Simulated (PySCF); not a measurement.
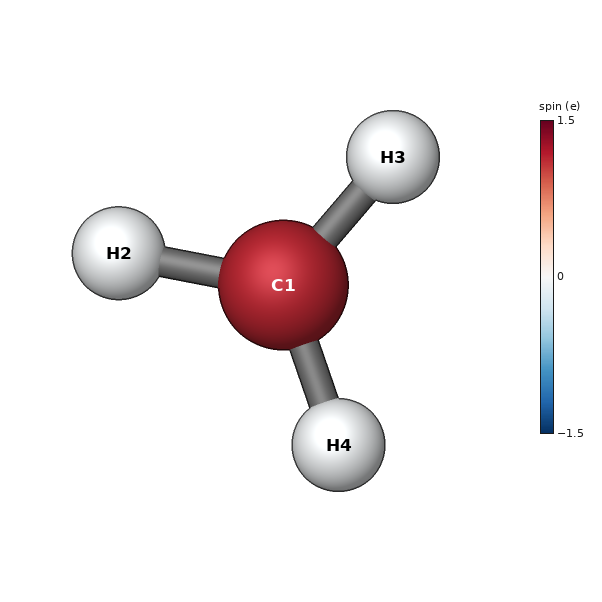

Atoms are coloured by their Mulliken spin populations. State: neutral, doublet. The geometry was computed by an optimisation with PBE0/def2-TZVP. Level of theory: UKS-based PBE0, C def2-TZVP, H def2-TZVP; non-relativistic; density fitting (PySCF 2.14.0).

List the Mulliken spin populations.

```tsv
atom	value (e)
C1	1.13
H2	−0.04
H3	−0.04
H4	−0.04
```

Mulliken values depend strongly on the basis set.

Time and hardware: the PySCF run behind this (4 atoms in its input) took 6.8 s (wall time) on 2 threads of Arm Neoverse V1. The host was shared, so the time is rough.
